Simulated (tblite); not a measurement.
# C$_{2}$ClF$_{2}$Si: geometry relaxation (part 1 of 2)

- system: C$_{2}$ClF$_{2}$Si, multiplicity 2
- method: IPEA1-xTB, R-SCC, in an applied electric field, ALPB solvent methanol (tblite 0.8.0)

The geometry: force field.

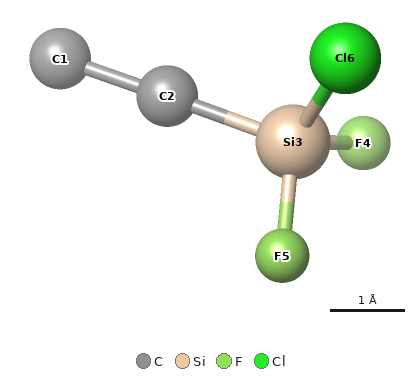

The input geometry (ball-and-stick view, seen at a tilt; atoms are numbered from 1 in the order of the input).

**The input (job.py)**
```python
"""IPEA1-xTB geometry optimisation"""
import json
import numpy as np
from tblite.interface import Calculator
from tblite.library import ffi
from rdkit import Chem
from scipy.optimize import minimize

mol = Chem.MolFromMolFile("molecule.sdf", removeHs=False, sanitize=False)
symbols = [a.GetSymbol() for a in mol.GetAtoms()]
numbers = np.array([a.GetAtomicNum() for a in mol.GetAtoms()])
positions = mol.GetConformer().GetPositions() / 0.529177210903

tb = Calculator("IPEA1-xTB", numbers, positions, charge=0, uhf=1)
tb.set("verbosity", 0)
tb.set("guess", 0)  # sad
tb.set("mixer-damping", 0.8)
tb.add("electric-field", ffi.new("double[3]", [-0.0121, -0.0065, 0.0019]))  # atomic units
tb.add("alpb-solvation", "methanol")
last, frames, energies, grads = [None], [], [], []

def fun(x):
    tb.update(x.reshape(-1, 3))
    last[0] = tb.singlepoint(last[0])
    return float(last[0].get('energy')), last[0].get('gradient').ravel()

def show(x):
    e, g = fun(x)
    frames.append(x.reshape(-1, 3).tolist())
    energies.append(e)
    grads.append(g.reshape(-1, 3).tolist())
    print(f"{len(energies) - 1:4d} {e:16.9f} {np.abs(g).max():12.3e} {np.linalg.norm(g):12.3e}")

print("step      energy/Eh       max grad     grad norm")
show(positions.ravel())
opt = minimize(fun, positions.ravel(), jac=True, method="BFGS", callback=show, options={"gtol": 0.0003, "maxiter": 500})
print("converged:", opt.success, "-", opt.message)
fun(opt.x)
res = last[0]
final = opt.x.reshape(-1, 3)
print("final geometry (angstrom)")
for s, p in zip(symbols, final * 0.529177210903):
    print(f"{s:<2} {p[0]:12.6f} {p[1]:12.6f} {p[2]:12.6f}")
print(f"E(total): {res.get('energy') * 627.5095:.8f} kcal/mol")
eps = np.atleast_2d(res.get("orbital-energies")) * 27.211386
occ = np.atleast_2d(res.get("orbital-occupations"))
filled = occ.sum(axis=0) if eps.shape[0] == 1 else occ[0]
homo = np.nonzero(filled > 0.5)[0].max()
print("  MO   occupation   energy/eV")
for i in range(max(0, homo - 4), min(eps.shape[1], homo + 5)):
    print(f"{i + 1:4d} {filled[i]:10.4f} {eps[0, i]:12.4f}")
mu = res.get("dipole") * 2.541746
print(f"dipole: {np.linalg.norm(mu):.4f} D, components " + " ".join(f"{c:.4f}" for c in mu))
q = res.get("charges")
print("Charges:", " ".join(f"{s}{i + 1}={c:+.4f}" for i, (s, c) in enumerate(zip(symbols, q))))
out = {k: np.asarray(res.get(k)).tolist() for k in ("energy", "gradient", "charges", "dipole", "orbital-energies", "orbital-occupations")}
out.update(symbols=symbols, positions=(positions * 0.529177210903).tolist(), final=final.tolist(), frames=frames, step_energies=energies, grads=grads, success=bool(opt.success))
json.dump(out, open("results.json", "w"))
```

**File molecule.sdf**
```

     RDKit          3D

  6  5  0  0  0  0  0  0  0  0999 V2000
    1.0939   -2.0022    1.7901 C   0  0  0  0  0  1  0  0  0  0  0  0
    0.4846   -0.9137    0.7744 C   0  0  0  0  0  2  0  0  0  0  0  0
   -0.2178    0.3538   -0.4433 Si  0  0  0  0  0  4  0  0  0  0  0  0
   -1.0336   -0.3590   -1.5292 F   0  0  0  0  0  0  0  0  0  0  0  0
    1.0244    1.0886   -1.1976 F   0  0  0  0  0  0  0  0  0  0  0  0
   -1.3094    1.7685    0.5594 Cl  0  0  0  0  0  0  0  0  0  0  0  0
  2  1  1  0
  3  2  1  0
  4  3  1  0
  5  3  1  0
  6  3  1  0
M  RAD  2   1   2   2   3
M  END
$$$$
```

Run on 1 thread of Intel Xeon (Granite Rapids), 192 GiB of memory available, shared host.

Launched with:
```bash
python job.py
```

**The program's output**
```
step      energy/Eh       max grad     grad norm
   0    -21.721489463    1.737e-01    3.351e-01
   1    -21.823024099    1.644e-01    3.004e-01
   2    -21.863301622    5.758e-02    1.031e-01
   3    -21.868997626    7.362e-02    1.251e-01
   4    -21.876151985    4.438e-02    7.401e-02
   5    -21.881553574    3.022e-02    4.374e-02
   6    -21.882780966    9.479e-03    1.921e-02
   7    -21.883236519    7.661e-03    1.616e-02
   8    -21.883980219    6.533e-03    1.401e-02
   9    -21.884741940    9.310e-03    1.638e-02
  10    -21.884987391    7.183e-03    1.245e-02
  11    -21.885169771    1.688e-03    3.876e-03
  12    -21.885188311    1.527e-03    2.837e-03
  13    -21.885203198    1.374e-03    3.069e-03
  14    -21.885225523    1.549e-03    3.943e-03
  15    -21.885262912    2.199e-03    5.096e-03
  16    -21.885323630    2.830e-03    6.409e-03
  17    -21.885403845    3.084e-03    8.452e-03
  18    -21.885458572    2.351e-03    5.114e-03
  19    -21.885491345    1.441e-03    2.918e-03
  20    -21.885502312    1.451e-03    2.785e-03
  21    -21.885520124    1.853e-03    3.143e-03
  22    -21.885547293    1.851e-03    3.562e-03
  23    -21.885571857    1.360e-03    2.761e-03
  24    -21.885580760    9.408e-04    2.017e-03
  25    -21.885585632    7.829e-04    1.488e-03
  26    -21.885589505    9.344e-04    1.696e-03
  27    -21.885595590    1.243e-03    1.870e-03
  28    -21.885603382    1.040e-03    1.598e-03
  29    -21.885606531    5.193e-04    1.222e-03
  30    -21.885607603    3.837e-04    7.428e-04
  31    -21.885608052    2.692e-04    5.633e-04
converged: True - Optimization terminated successfully.
final geometry (angstrom)
C      1.060543    -1.684449     1.518422
C      0.414593    -0.966820     0.799081
Si    -0.268698     0.278143    -0.346248
F     -0.988726    -0.365991    -1.553433
F      1.051231     0.957456    -0.998223
Cl    -1.226844     1.717661     0.534201
E(total): -13733.42696446 kcal/mol
  MO   occupation   energy/eV
  13     2.0000     -13.7075
  14     2.0000     -13.6055
  15     2.0000     -12.5822
  16     2.0000     -12.5164
  17     1.0000     -11.3075
  18     0.0000      -5.6365
  19     0.0000      -5.5255
  20     0.0000      -4.3920
  21     0.0000      -3.2569
dipole: 2.8183 D, components -2.4287 -1.2627 0.6705
Charges: C1=-0.0227 C2=-0.0331 Si3=+0.4493 F4=-0.1470 F5=-0.2340 Cl6=-0.0126
```

**Trajectory as extended XYZ (Å, eV, eV/Å), 32 frames, from step=0 to step=31**
```
6
Properties=species:S:1:pos:R:3:forces:R:3 step=0 energy=-591.07184
C     1.0939   -2.0022    1.7901   -4.8840   8.9325  -8.2542
C     0.4846   -0.9137    0.7744    4.1304  -7.0505   6.5348
Si   -0.2178    0.3538   -0.4433   -0.1779  -0.1908   2.9957
F    -1.0336   -0.3590   -1.5292   -0.0554   0.0083  -0.4261
F     1.0244    1.0886   -1.1976   -0.5040  -0.2247   0.3973
Cl   -1.3094    1.7685    0.5594    1.4908  -1.4748  -1.2475
6
Properties=species:S:1:pos:R:3:forces:R:3 step=1 energy=-593.83474
C     1.0436   -1.9103    1.7052   -4.3206   8.4516  -7.8381
C     0.5271   -0.9863    0.8417    2.9326  -6.0519   5.5987
Si   -0.2196    0.3518   -0.4125    0.2606  -0.9175   2.0557
F    -1.0342   -0.3589   -1.5336    0.4939   0.2183   0.4358
F     1.0192    1.0863   -1.1935   -0.6012  -0.4208   0.6188
Cl   -1.2941    1.7533    0.5466    1.2349  -1.2796  -0.8708
6
Properties=species:S:1:pos:R:3:forces:R:3 step=2 energy=-594.93075
C     1.0164   -1.8574    1.6561   -1.5521   2.9611  -2.7447
C     0.5461   -1.0245    0.8770    0.4057  -0.4782   0.4458
Si   -0.2183    0.3466   -0.3991    0.0195  -1.0132   1.6689
F    -1.0314   -0.3577   -1.5314    0.5938   0.2247   0.5662
F     1.0155    1.0838   -1.1898   -0.5876  -0.5682   0.7679
Cl   -1.2862    1.7452    0.5409    1.1207  -1.1263  -0.7042
6
Properties=species:S:1:pos:R:3:forces:R:3 step=3 energy=-595.08574
C     0.9980   -1.8232    1.6245    0.9609  -1.5611   1.4728
C     0.5501   -1.0259    0.8784   -1.9631   3.7858  -3.5186
Si   -0.2188    0.3337   -0.3762    0.1736  -1.0606   1.0614
F    -1.0240   -0.3549   -1.5246    0.5401   0.1290   0.5553
F     1.0078    1.0762   -1.1796   -0.4838  -0.5732   0.7847
Cl   -1.2711    1.7301    0.5313    0.7723  -0.7199  -0.3557
6
Properties=species:S:1:pos:R:3:forces:R:3 step=4 energy=-595.28042
C     0.9918   -1.8094    1.6119    0.3488  -0.4724   0.4523
C     0.5397   -1.0029    0.8570   -1.1556   2.2823  -2.1080
Si   -0.2173    0.3180   -0.3531    0.3014  -1.0394   0.4345
F    -1.0157   -0.3524   -1.5169    0.4407   0.0190   0.4837
F     0.9994    1.0675   -1.1675   -0.3290  -0.5234   0.7421
Cl   -1.2557    1.7152    0.5224    0.3936  -0.2659  -0.0047
6
Properties=species:S:1:pos:R:3:forces:R:3 step=5 energy=-595.42741
C     0.9695   -1.7620    1.5687   -0.0857   0.2828  -0.2634
C     0.5155   -0.9452    0.8038    0.4038  -0.5905   0.5430
Si   -0.2086    0.2678   -0.3012   -0.1777   0.3302  -1.5540
F    -0.9923   -0.3483   -1.4940    0.0437  -0.3569   0.0945
F     0.9775    1.0405   -1.1297    0.1893  -0.3140   0.5150
Cl   -1.2195    1.6831    0.5063   -0.3734   0.6484   0.6649
6
Properties=species:S:1:pos:R:3:forces:R:3 step=6 energy=-595.46081
C     0.9759   -1.7744    1.5800   -0.0987   0.3167  -0.2896
C     0.5219   -0.9586    0.8161   -0.0335   0.1697  -0.1555
Si   -0.2115    0.2811   -0.3250    0.0037  -0.0106  -0.3689
F    -0.9973   -0.3520   -1.4985    0.0134  -0.3378  -0.0025
F     0.9839    1.0441   -1.1342    0.1146  -0.3027   0.4874
Cl   -1.2308    1.6957    0.5153    0.0006   0.1647   0.3290
6
Properties=species:S:1:pos:R:3:forces:R:3 step=7 energy=-595.47320
C     0.9744   -1.7698    1.5759   -0.0727   0.2702  -0.2452
C     0.5209   -0.9543    0.8121   -0.0233   0.1290  -0.1199
Si   -0.2118    0.2799   -0.3293   -0.1011   0.1236  -0.1874
F    -0.9962   -0.3561   -1.4975   -0.0522  -0.3613  -0.0955
F     0.9845    1.0392   -1.1265    0.1895  -0.2310   0.3939
Cl   -1.2297    1.6971    0.5192    0.0598   0.0694   0.2541
6
Properties=species:S:1:pos:R:3:forces:R:3 step=8 energy=-595.49344
C     0.9715   -1.7598    1.5668    0.0063   0.1284  -0.1110
C     0.5187   -0.9454    0.8039   -0.0435   0.1116  -0.1065
Si   -0.2145    0.2803   -0.3370   -0.2747   0.2189   0.0393
F    -0.9951   -0.3669   -1.4975   -0.1065  -0.3360  -0.1789
F     0.9881    1.0289   -1.1098    0.3106  -0.0927   0.2085
Cl   -1.2265    1.6990    0.5275    0.1078  -0.0302   0.1487
6
Properties=species:S:1:pos:R:3:forces:R:3 step=9 energy=-595.51417
C     0.9671   -1.7414    1.5503    0.1134  -0.0604   0.0683
C     0.5142   -0.9290    0.7885   -0.0780   0.0499  -0.0521
Si   -0.2246    0.2844   -0.3501   -0.4788   0.2075   0.2826
F    -0.9950   -0.3906   -1.5002   -0.1076  -0.1953  -0.2071
F     1.0000    1.0104   -1.0789    0.4272   0.1158  -0.0859
Cl   -1.2196    1.7022    0.5442    0.1238  -0.1175  -0.0059
6
Properties=species:S:1:pos:R:3:forces:R:3 step=10 energy=-595.52085
C     0.9668   -1.7356    1.5452    0.1161  -0.0622   0.0706
C     0.5122   -0.9239    0.7838   -0.0892   0.0174  -0.0234
Si   -0.2327    0.2877   -0.3536   -0.3694   0.1128   0.2394
F    -0.9960   -0.4007   -1.5030   -0.0561  -0.0933  -0.1497
F     1.0087    1.0053   -1.0693    0.3163   0.1085  -0.1086
Cl   -1.2169    1.7033    0.5507    0.0822  -0.0833  -0.0284
6
Properties=species:S:1:pos:R:3:forces:R:3 step=11 energy=-595.52581
C     0.9682   -1.7312    1.5416    0.0810   0.0028   0.0098
C     0.5094   -0.9206    0.7805   -0.0868  -0.0319   0.0207
Si   -0.2442    0.2915   -0.3547   -0.0844  -0.0377   0.0686
F    -0.9974   -0.4103   -1.5073    0.0245   0.0337  -0.0471
F     1.0206    1.0026   -1.0628    0.0664   0.0199  -0.0426
Cl   -1.2145    1.7041    0.5565   -0.0008   0.0132  -0.0095
6
Properties=species:S:1:pos:R:3:forces:R:3 step=12 energy=-595.52631
C     0.9695   -1.7316    1.5421    0.0666   0.0271  -0.0132
C     0.5084   -0.9216    0.7813   -0.0785  -0.0401   0.0285
Si   -0.2458    0.2913   -0.3534   -0.0132  -0.0418   0.0139
F    -0.9973   -0.4098   -1.5082    0.0332   0.0407  -0.0314
F     1.0220    1.0035   -1.0642    0.0053  -0.0174  -0.0007
Cl   -1.2146    1.7042    0.5562   -0.0133   0.0315   0.0030
6
Properties=species:S:1:pos:R:3:forces:R:3 step=13 energy=-595.52672
C     0.9715   -1.7318    1.5425    0.0576   0.0399  -0.0256
C     0.5065   -0.9231    0.7825   -0.0707  -0.0425   0.0311
Si   -0.2469    0.2906   -0.3521    0.0321  -0.0199  -0.0246
F    -0.9968   -0.4084   -1.5093    0.0331   0.0380  -0.0244
F     1.0228    1.0041   -1.0655   -0.0389  -0.0477   0.0372
Cl   -1.2150    1.7047    0.5558   -0.0133   0.0322   0.0063
6
Properties=species:S:1:pos:R:3:forces:R:3 step=14 energy=-595.52733
C     0.9752   -1.7311    1.5425    0.0499   0.0470  -0.0326
C     0.5026   -0.9252    0.7840   -0.0607  -0.0434   0.0327
Si   -0.2485    0.2894   -0.3507    0.0687   0.0180  -0.0579
F    -0.9955   -0.4066   -1.5114    0.0273   0.0334  -0.0184
F     1.0237    1.0037   -1.0661   -0.0797  -0.0749   0.0758
Cl   -1.2154    1.7058    0.5555   -0.0054   0.0199   0.0004
6
Properties=species:S:1:pos:R:3:forces:R:3 step=15 energy=-595.52834
C     0.9819   -1.7290    1.5417    0.0380   0.0553  -0.0412
C     0.4951   -0.9285    0.7862   -0.0436  -0.0489   0.0390
Si   -0.2510    0.2880   -0.3492    0.0965   0.0631  -0.0857
F    -0.9932   -0.4040   -1.5153    0.0147   0.0285  -0.0110
F     1.0250    1.0016   -1.0653   -0.1131  -0.0950   0.1130
Cl   -1.2158    1.7078    0.5556    0.0075  -0.0031  -0.0141
6
Properties=species:S:1:pos:R:3:forces:R:3 step=16 energy=-595.52999
C     0.9938   -1.7243    1.5394    0.0082   0.0820  -0.0677
C     0.4815   -0.9337    0.7896   -0.0059  -0.0742   0.0649
Si   -0.2550    0.2863   -0.3474    0.1137   0.1050  -0.1058
F    -0.9890   -0.4000   -1.5222   -0.0079   0.0241   0.0004
F     1.0268    0.9967   -1.0616   -0.1306  -0.1017   0.1455
Cl   -1.2159    1.7110    0.5560    0.0224  -0.0352  -0.0373
```

Timing: the tblite run behind this (6 atoms in its input) took 0.56 s of wall time on one thread of Intel Xeon 6975P-C (Granite Rapids). The machine was shared with other jobs, which can slow a run.
